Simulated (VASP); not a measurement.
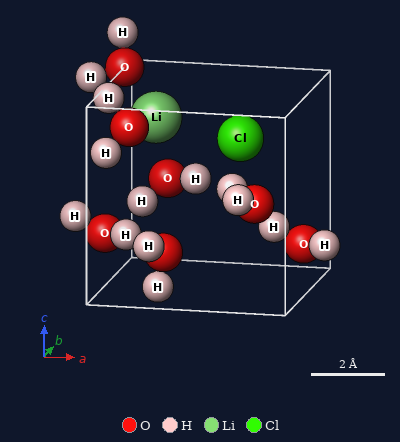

*The structure as given in the input (spheres-only view of the cell of the calculation, seen slightly off an axis).*

## Run report: LiH12ClO6, molecular dynamics (part 1 of 7)

The run: molecular dynamics of LiH12ClO6 (disordered cell, 20 atoms in the cell). Method and program: Kohn-Sham DFT of a periodic cell, LDA, VASP PAW LDA potentials, recommended, no spin polarisation (VASP 6.6.1).

It belongs to a series of runs on one base structure; here: dynamics from the start.

**OSZICAR**
```
N       E                     dE             d eps       ncg     rms          rms(c)
DAV:   1     0.515532514930E+03    0.51553E+03   -0.32430E+04    80   0.140E+03
DAV:   2    -0.631980368334E+02   -0.57873E+03   -0.55873E+03   112   0.333E+02
DAV:   3    -0.108289428298E+03   -0.45091E+02   -0.44870E+02    96   0.104E+02
DAV:   4    -0.111068873192E+03   -0.27794E+01   -0.27712E+01   144   0.174E+01
DAV:   5    -0.111108184764E+03   -0.39312E-01   -0.39306E-01   104   0.206E+00    0.182E+01
DAV:   6    -0.101989292052E+03    0.91189E+01   -0.32504E+01    96   0.272E+01    0.683E+00
DAV:   7    -0.101677445391E+03    0.31185E+00   -0.14313E+00   112   0.553E+00    0.430E+00
DAV:   8    -0.101470155253E+03    0.20729E+00   -0.40986E-01    96   0.381E+00    0.755E-01
DAV:   9    -0.101457513905E+03    0.12641E-01   -0.53041E-02   104   0.142E+00    0.300E-01
DAV:  10    -0.101458891589E+03   -0.13777E-02   -0.12372E-02    96   0.585E-01    0.155E-01
DAV:  11    -0.101459091253E+03   -0.19966E-03   -0.95478E-04    96   0.197E-01    0.835E-02
DAV:  12    -0.101459413309E+03   -0.32206E-03   -0.50730E-04    96   0.129E-01    0.218E-02
DAV:  13    -0.101459431638E+03   -0.18330E-04   -0.85262E-05   104   0.520E-02    0.131E-02
DAV:  14    -0.101459437795E+03   -0.61571E-05   -0.15581E-05    72   0.231E-02
      1 T=   238. E= -.10084449E+03 F= -.10145944E+03 E0= -.10145944E+03  EK= 0.61495E+00 SP= 0.00E+00 SK= 0.00E+00
       N       E                     dE             d eps       ncg     rms          rms(c)
DAV:   1    -0.101439129463E+03    0.20302E-01   -0.84142E-01    80   0.539E+00    0.289E-01
DAV:   2    -0.101440744586E+03   -0.16151E-02   -0.26004E-02   104   0.895E-01    0.207E-01
DAV:   3    -0.101440354923E+03    0.38966E-03   -0.17242E-03    96   0.273E-01    0.109E-01
DAV:   4    -0.101440272765E+03    0.82157E-04   -0.28831E-04   104   0.101E-01    0.451E-02
DAV:   5    -0.101440255219E+03    0.17546E-04   -0.66884E-05   104   0.662E-02    0.103E-02
DAV:   6    -0.101440256371E+03   -0.11522E-05   -0.28255E-05    96   0.289E-02
      2 T=   225. E= -.10085799E+03 F= -.10144026E+03 E0= -.10144026E+03  EK= 0.58227E+00 SP= 0.00E+00 SK= 0.00E+00
       N       E                     dE             d eps       ncg     rms          rms(c)
DAV:   1    -0.101397037331E+03    0.43218E-01   -0.13041E-02    80   0.165E+00    0.773E-02
DAV:   2    -0.101397749073E+03   -0.71174E-03   -0.79012E-03    96   0.505E-01    0.535E-02
DAV:   3    -0.101397722662E+03    0.26411E-04   -0.85131E-05   112   0.632E-02    0.368E-02
DAV:   4    -0.101397711202E+03    0.11460E-04   -0.12651E-04    96   0.673E-02    0.151E-02
DAV:   5    -0.101397709669E+03    0.15326E-05   -0.83306E-06    64   0.191E-02
      3 T=   226. E= -.10081308E+03 F= -.10139771E+03 E0= -.10139771E+03  EK= 0.58463E+00 SP= 0.00E+00 SK= 0.00E+00
       N       E                     dE             d eps       ncg     rms          rms(c)
DAV:   1    -0.101338165824E+03    0.59545E-01   -0.18322E-02    96   0.169E+00    0.769E-02
DAV:   2    -0.101338890755E+03   -0.72493E-03   -0.81967E-03    96   0.520E-01    0.544E-02
DAV:   3    -0.101338866034E+03    0.24721E-04   -0.12167E-04   120   0.713E-02    0.369E-02
DAV:   4    -0.101338853815E+03    0.12219E-04   -0.87742E-05    96   0.555E-02    0.153E-02
DAV:   5    -0.101338852307E+03    0.15081E-05   -0.69076E-06    64   0.176E-02
      4 T=   216. E= -.10077987E+03 F= -.10133885E+03 E0= -.10133885E+03  EK= 0.55899E+00 SP= 0.00E+00 SK= 0.00E+00
       N       E                     dE             d eps       ncg     rms          rms(c)
DAV:   1    -0.101285127964E+03    0.53726E-01   -0.26314E-02    96   0.156E+00    0.836E-02
DAV:   2    -0.101285721424E+03   -0.59346E-03   -0.69935E-03    96   0.480E-01    0.475E-02
DAV:   3    -0.101285708632E+03    0.12791E-04   -0.14408E-04   128   0.688E-02    0.321E-02
DAV:   4    -0.101285699133E+03    0.94989E-05   -0.58744E-05    96   0.483E-02
      5 T=   190. E= -.10079550E+03 F= -.10128570E+03 E0= -.10128570E+03  EK= 0.49020E+00 SP= 0.00E+00 SK= 0.00E+00
       N       E                     dE             d eps       ncg     rms          rms(c)
DAV:   1    -0.101259137633E+03    0.26571E-01   -0.28004E-02    96   0.144E+00    0.853E-02
DAV:   2    -0.101259564086E+03   -0.42645E-03   -0.52849E-03    96   0.415E-01    0.496E-02
DAV:   3    -0.101259546593E+03    0.17493E-04   -0.15376E-04   120   0.770E-02    0.295E-02
DAV:   4    -0.101259539047E+03    0.75457E-05   -0.27243E-05    88   0.364E-02
      6 T=   176. E= -.10080355E+03 F= -.10125954E+03 E0= -.10125954E+03  EK= 0.45599E+00 SP= 0.00E+00 SK= 0.00E+00
       N       E                     dE             d eps       ncg     rms          rms(c)
DAV:   1    -0.101250204933E+03    0.93417E-02   -0.17848E-02    96   0.131E+00    0.556E-02
DAV:   2    -0.101250642623E+03   -0.43769E-03   -0.45928E-03    96   0.380E-01    0.406E-02
DAV:   3    -0.101250635553E+03    0.70700E-05   -0.84271E-05   120   0.518E-02    0.273E-02
DAV:   4    -0.101250630269E+03    0.52839E-05   -0.97843E-06    72   0.209E-02
      7 T=   175. E= -.10079898E+03 F= -.10125063E+03 E0= -.10125063E+03  EK= 0.45165E+00 SP= 0.00E+00 SK= 0.00E+00
       N       E                     dE             d eps       ncg     rms          rms(c)
DAV:   1    -0.101252878684E+03   -0.22431E-02   -0.15172E-02    96   0.135E+00    0.502E-02
DAV:   2    -0.101253403575E+03   -0.52489E-03   -0.54605E-03    96   0.409E-01    0.468E-02
DAV:   3    -0.101253389496E+03    0.14078E-04   -0.64317E-05   120   0.490E-02    0.346E-02
DAV:   4    -0.101253377177E+03    0.12319E-04   -0.54748E-05    96   0.460E-02    0.132E-02
DAV:   5    -0.101253375946E+03    0.12309E-05   -0.48648E-06    64   0.163E-02
      8 T=   179. E= -.10079023E+03 F= -.10125338E+03 E0= -.10125338E+03  EK= 0.46314E+00 SP= 0.00E+00 SK= 0.00E+00
       N       E                     dE             d eps       ncg     rms          rms(c)
DAV:   1    -0.101255769702E+03   -0.23925E-02   -0.16932E-02    80   0.153E+00    0.570E-02
DAV:   2    -0.101256364753E+03   -0.59505E-03   -0.63136E-03    96   0.448E-01    0.468E-02
DAV:   3    -0.101256349679E+03    0.15074E-04   -0.88527E-05   128   0.565E-02    0.330E-02
DAV:   4    -0.101256339186E+03    0.10493E-04   -0.34002E-05    96   0.376E-02    0.157E-02
DAV:   5    -0.101256337120E+03    0.20655E-05   -0.50884E-06    64   0.143E-02
      9 T=   180. E= -.10078973E+03 F= -.10125634E+03 E0= -.10125634E+03  EK= 0.46660E+00 SP= 0.00E+00 SK= 0.00E+00
       N       E                     dE             d eps       ncg     rms          rms(c)
DAV:   1    -0.101247177356E+03    0.91618E-02   -0.17793E-02    80   0.159E+00    0.655E-02
DAV:   2    -0.101247862951E+03   -0.68560E-03   -0.73543E-03    96   0.477E-01    0.496E-02
DAV:   3    -0.101247843296E+03    0.19656E-04   -0.98984E-05   128   0.592E-02    0.351E-02
DAV:   4    -0.101247829507E+03    0.13788E-04   -0.67923E-05    96   0.512E-02    0.137E-02
DAV:   5    -0.101247828264E+03    0.12433E-05   -0.59457E-06    64   0.159E-02
     10 T=   171. E= -.10080618E+03 F= -.10124783E+03 E0= -.10124783E+03  EK= 0.44165E+00 SP= 0.00E+00 SK= 0.00E+00
       N       E                     dE             d eps       ncg     rms          rms(c)
DAV:   1    -0.101224967282E+03    0.22862E-01   -0.18457E-02    80   0.164E+00    0.587E-02
DAV:   2    -0.101225660684E+03   -0.69340E-03   -0.74421E-03    96   0.484E-01    0.522E-02
DAV:   3    -0.101225636158E+03    0.24527E-04   -0.96568E-05   128   0.631E-02    0.383E-02
DAV:   4    -0.101225618209E+03    0.17948E-04   -0.11259E-04    96   0.677E-02    0.139E-02
DAV:   5    -0.101225617408E+03    0.80124E-06   -0.10096E-05    72   0.193E-02
     11 T=   156. E= -.10082110E+03 F= -.10122562E+03 E0= -.10122562E+03  EK= 0.40451E+00 SP= 0.00E+00 SK= 0.00E+00
       N       E                     dE             d eps       ncg     rms          rms(c)
DAV:   1    -0.101189480376E+03    0.36138E-01   -0.13272E-02    80   0.155E+00    0.588E-02
DAV:   2    -0.101190136899E+03   -0.65652E-03   -0.71491E-03    96   0.471E-01    0.509E-02
DAV:   3    -0.101190111849E+03    0.25050E-04   -0.96888E-05   128   0.640E-02    0.368E-02
DAV:   4    -0.101190095558E+03    0.16291E-04   -0.11075E-04    96   0.643E-02    0.136E-02
DAV:   5    -0.101190095024E+03    0.53491E-06   -0.88325E-06    72   0.176E-02
     12 T=   141. E= -.10082454E+03 F= -.10119010E+03 E0= -.10119010E+03  EK= 0.36555E+00 SP= 0.00E+00 SK= 0.00E+00
       N       E                     dE             d eps       ncg     rms          rms(c)
DAV:   1    -0.101154482582E+03    0.35613E-01   -0.26178E-02    80   0.167E+00    0.822E-02
DAV:   2    -0.101155249739E+03   -0.76716E-03   -0.89723E-03   104   0.527E-01    0.615E-02
DAV:   3    -0.101155209010E+03    0.40729E-04   -0.15273E-04   120   0.818E-02    0.426E-02
DAV:   4    -0.101155186511E+03    0.22499E-04   -0.11899E-04    96   0.674E-02    0.169E-02
DAV:   5    -0.101155183485E+03    0.30262E-05   -0.12265E-05    72   0.223E-02
     13 T=   136. E= -.10080315E+03 F= -.10115518E+03 E0= -.10115518E+03  EK= 0.35203E+00 SP= 0.00E+00 SK= 0.00E+00
       N       E                     dE             d eps       ncg     rms          rms(c)
DAV:   1    -0.101126891460E+03    0.28295E-01   -0.20861E-02    80   0.155E+00    0.714E-02
DAV:   2    -0.101127479278E+03   -0.58782E-03   -0.65794E-03   104   0.464E-01    0.447E-02
DAV:   3    -0.101127463396E+03    0.15882E-04   -0.10586E-04   128   0.636E-02    0.299E-02
DAV:   4    -0.101127455241E+03    0.81547E-05   -0.57628E-05    88   0.477E-02
     14 T=   132. E= -.10078597E+03 F= -.10112746E+03 E0= -.10112746E+03  EK= 0.34149E+00 SP= 0.00E+00 SK= 0.00E+00
       N       E                     dE             d eps       ncg     rms          rms(c)
DAV:   1    -0.101119884962E+03    0.75784E-02   -0.25437E-02    80   0.152E+00    0.686E-02
DAV:   2    -0.101120496983E+03   -0.61202E-03   -0.68690E-03    96   0.468E-01    0.451E-02
DAV:   3    -0.101120484246E+03    0.12737E-04   -0.10948E-04   136   0.647E-02    0.317E-02
DAV:   4    -0.101120475870E+03    0.83762E-05   -0.61467E-05    88   0.513E-02
     15 T=   128. E= -.10078899E+03 F= -.10112048E+03 E0= -.10112048E+03  EK= 0.33149E+00 SP= 0.00E+00 SK= 0.00E+00
       N       E                     dE             d eps       ncg     rms          rms(c)
DAV:   1    -0.101132965979E+03   -0.12482E-01   -0.23627E-02    80   0.145E+00    0.750E-02
DAV:   2    -0.101133491973E+03   -0.52599E-03   -0.61194E-03    96   0.436E-01    0.470E-02
DAV:   3    -0.101133480630E+03    0.11344E-04   -0.12320E-04   112   0.627E-02    0.324E-02
DAV:   4    -0.101133470543E+03    0.10087E-04   -0.38495E-05    88   0.404E-02    0.151E-02
DAV:   5    -0.101133468339E+03    0.22040E-05   -0.77659E-06    48   0.195E-02
     16 T=   134. E= -.10078587E+03 F= -.10113347E+03 E0= -.10113347E+03  EK= 0.34760E+00 SP= 0.00E+00 SK= 0.00E+00
       N       E                     dE             d eps       ncg     rms          rms(c)
DAV:   1    -0.101154757945E+03   -0.21287E-01   -0.21379E-02    80   0.140E+00    0.655E-02
DAV:   2    -0.101155282837E+03   -0.52489E-03   -0.58331E-03   104   0.426E-01    0.502E-02
DAV:   3    -0.101155261667E+03    0.21171E-04   -0.11993E-04   128   0.692E-02    0.330E-02
DAV:   4    -0.101155250757E+03    0.10910E-04   -0.41152E-05    96   0.401E-02    0.159E-02
DAV:   5    -0.101155247744E+03    0.30130E-05   -0.70586E-06    64   0.223E-02
     17 T=   142. E= -.10078706E+03 F= -.10115525E+03 E0= -.10115525E+03  EK= 0.36819E+00 SP= 0.00E+00 SK= 0.00E+00
       N       E                     dE             d eps       ncg     rms          rms(c)
DAV:   1    -0.101183891837E+03   -0.28641E-01   -0.28696E-02    96   0.154E+00    0.666E-02
DAV:   2    -0.101184583138E+03   -0.69130E-03   -0.73938E-03    80   0.468E-01    0.578E-02
DAV:   3    -0.101184563210E+03    0.19928E-04   -0.96266E-05   128   0.589E-02    0.423E-02
DAV:   4    -0.101184543658E+03    0.19552E-04   -0.41828E-05    96   0.458E-02    0.159E-02
DAV:   5    -0.101184541770E+03    0.18872E-05   -0.12828E-05    56   0.223E-02
     18 T=   152. E= -.10079249E+03 F= -.10118454E+03 E0= -.10118454E+03  EK= 0.39205E+00 SP= 0.00E+00 SK= 0.00E+00
       N       E                     dE             d eps       ncg     rms          rms(c)
DAV:   1    -0.101206438238E+03   -0.21895E-01   -0.15177E-02    88   0.142E+00    0.652E-02
DAV:   2    -0.101207079673E+03   -0.64144E-03   -0.69129E-03    80   0.464E-01    0.470E-02
DAV:   3    -0.101207073953E+03    0.57202E-05   -0.10846E-04   120   0.579E-02    0.326E-02
DAV:   4    -0.101207067412E+03    0.65410E-05   -0.13766E-05    64   0.278E-02
     19 T=   160. E= -.10079235E+03 F= -.10120707E+03 E0= -.10120707E+03  EK= 0.41472E+00 SP= 0.00E+00 SK= 0.00E+00
       N       E                     dE             d eps       ncg     rms          rms(c)
DAV:   1    -0.101217607687E+03   -0.10534E-01   -0.33306E-02    80   0.163E+00    0.828E-02
DAV:   2    -0.101218411814E+03   -0.80413E-03   -0.90213E-03   104   0.520E-01    0.613E-02
DAV:   3    -0.101218393177E+03    0.18637E-04   -0.15949E-04   128   0.733E-02    0.426E-02
DAV:   4    -0.101218376841E+03    0.16336E-04   -0.56760E-05    96   0.449E-02    0.188E-02
DAV:   5    -0.101218372987E+03    0.38535E-05   -0.83104E-06    64   0.250E-02
     20 T=   162. E= -.10080078E+03 F= -.10121837E+03 E0= -.10121837E+03  EK= 0.41760E+00 SP= 0.00E+00 SK= 0.00E+00
       N       E                     dE             d eps       ncg     rms          rms(c)
DAV:   1    -0.101215717436E+03    0.26594E-02   -0.17292E-02    88   0.150E+00    0.684E-02
DAV:   2    -0.101216394342E+03   -0.67691E-03   -0.73633E-03    80   0.474E-01    0.564E-02
DAV:   3    -0.101216369581E+03    0.24762E-04   -0.11764E-04   120   0.681E-02    0.384E-02
DAV:   4    -0.101216355199E+03    0.14382E-04   -0.58208E-05    96   0.473E-02    0.173E-02
DAV:   5    -0.101216352321E+03    0.28781E-05   -0.65865E-06    40   0.175E-02
     21 T=   158. E= -.10080902E+03 F= -.10121635E+03 E0= -.10121635E+03  EK= 0.40733E+00 SP= 0.00E+00 SK= 0.00E+00
       N       E                     dE             d eps       ncg     rms          rms(c)
DAV:   1    -0.101201542663E+03    0.14813E-01   -0.17780E-02    88   0.151E+00    0.669E-02
DAV:   2    -0.101202285525E+03   -0.74286E-03   -0.80077E-03    96   0.496E-01    0.561E-02
DAV:   3    -0.101202262813E+03    0.22712E-04   -0.90863E-05   120   0.626E-02    0.405E-02
DAV:   4    -0.101202249958E+03    0.12856E-04   -0.15490E-04    96   0.780E-02    0.165E-02
DAV:   5    -0.101202247594E+03    0.23637E-05   -0.12050E-05    72   0.244E-02
     22 T=   155. E= -.10080194E+03 F= -.10120225E+03 E0= -.10120225E+03  EK= 0.40031E+00 SP= 0.00E+00 SK= 0.00E+00
       N       E                     dE             d eps       ncg     rms          rms(c)
DAV:   1    -0.101185415221E+03    0.16835E-01   -0.19211E-02    96   0.153E+00    0.755E-02
DAV:   2    -0.101186149462E+03   -0.73424E-03   -0.82705E-03    96   0.501E-01    0.686E-02
DAV:   3    -0.101186098347E+03    0.51115E-04   -0.14880E-04   128   0.871E-02    0.474E-02
DAV:   4    -0.101186071925E+03    0.26422E-04   -0.17312E-04   104   0.843E-02    0.177E-02
DAV:   5    -0.101186070995E+03    0.92977E-06   -0.21907E-05    72   0.289E-02
     23 T=   159. E= -.10077455E+03 F= -.10118607E+03 E0= -.10118607E+03  EK= 0.41152E+00 SP= 0.00E+00 SK= 0.00E+00
       N       E                     dE             d eps       ncg     rms          rms(c)
DAV:   1    -0.101175255672E+03    0.10816E-01   -0.27369E-02    96   0.161E+00    0.886E-02
DAV:   2    -0.101175963025E+03   -0.70735E-03   -0.83695E-03    88   0.511E-01    0.622E-02
DAV:   3    -0.101175921210E+03    0.41815E-04   -0.14844E-04   128   0.877E-02    0.396E-02
DAV:   4    -0.101175906198E+03    0.15012E-04   -0.11413E-04   104   0.696E-02    0.167E-02
DAV:   5    -0.101175904525E+03    0.16724E-05   -0.13179E-05    72   0.229E-02
     24 T=   164. E= -.10075091E+03 F= -.10117590E+03 E0= -.10117590E+03  EK= 0.42499E+00 SP= 0.00E+00 SK= 0.00E+00
       N       E                     dE             d eps       ncg     rms          rms(c)
DAV:   1    -0.101173276647E+03    0.26296E-02   -0.22695E-02    88   0.154E+00    0.734E-02
DAV:   2    -0.101173927756E+03   -0.65111E-03   -0.74447E-03    96   0.486E-01    0.622E-02
DAV:   3    -0.101173892733E+03    0.35023E-04   -0.16917E-04   120   0.857E-02    0.420E-02
DAV:   4    -0.101173876111E+03    0.16621E-04   -0.88812E-05   104   0.615E-02    0.193E-02
DAV:   5    -0.101173873344E+03    0.27669E-05   -0.16847E-05    72   0.268E-02
     25 T=   160. E= -.10075962E+03 F= -.10117387E+03 E0= -.10117387E+03  EK= 0.41425E+00 SP= 0.00E+00 SK= 0.00E+00
       N       E                     dE             d eps       ncg     rms          rms(c)
DAV:   1    -0.101183300944E+03   -0.94248E-02   -0.34471E-02    80   0.164E+00    0.938E-02
DAV:   2    -0.101183986987E+03   -0.68604E-03   -0.84859E-03    96   0.516E-01    0.618E-02
DAV:   3    -0.101183953221E+03    0.33766E-04   -0.20222E-04   112   0.927E-02    0.409E-02
DAV:   4    -0.101183937788E+03    0.15433E-04   -0.98633E-05   104   0.632E-02    0.189E-02
DAV:   5    -0.101183934122E+03    0.36656E-05   -0.12247E-05    72   0.252E-02
     26 T=   163. E= -.10076291E+03 F= -.10118393E+03 E0= -.10118393E+03  EK= 0.42102E+00 SP= 0.00E+00 SK= 0.00E+00
       N       E                     dE             d eps       ncg     rms          rms(c)
DAV:   1    -0.101199031128E+03   -0.15093E-01   -0.22336E-02    96   0.154E+00    0.701E-02
DAV:   2    -0.101199643490E+03   -0.61236E-03   -0.68976E-03    96   0.465E-01    0.530E-02
```

Time and hardware: the LDA dynamics run behind this (20 atoms in its input) took 2.5 min of wall time on one MPI rank of Intel Xeon 6975P-C (Granite Rapids). Command: `mpirun -np 1 vasp_gam > vasp.out`. The host was shared, so the time is rough.
